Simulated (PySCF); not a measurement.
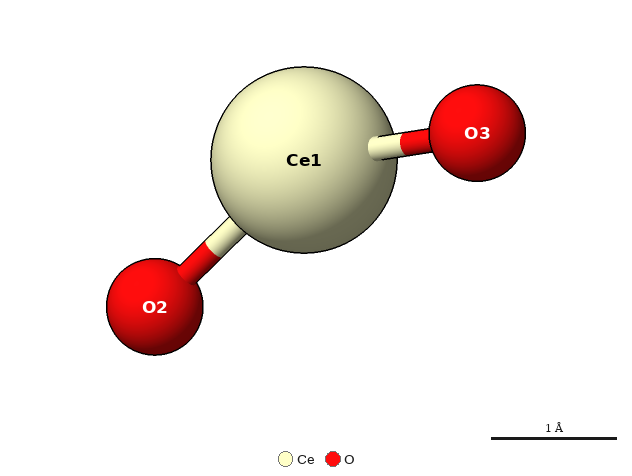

Numbered structure. The species is neutral and a spin singlet. Computed geometry: PBE0/def2-SVP with core potentials optimisation.

Which atoms are bonded, and how long are the bonds?

```csv
bond,length (Å)
Ce1–O2,1.793
Ce1–O3,1.793
```

The search tried a few shapes and spins; others may lie lower.

Run time: the calculation behind this (3 atoms in its input) needed 19 s of wall time on 4 threads (processor not recorded).
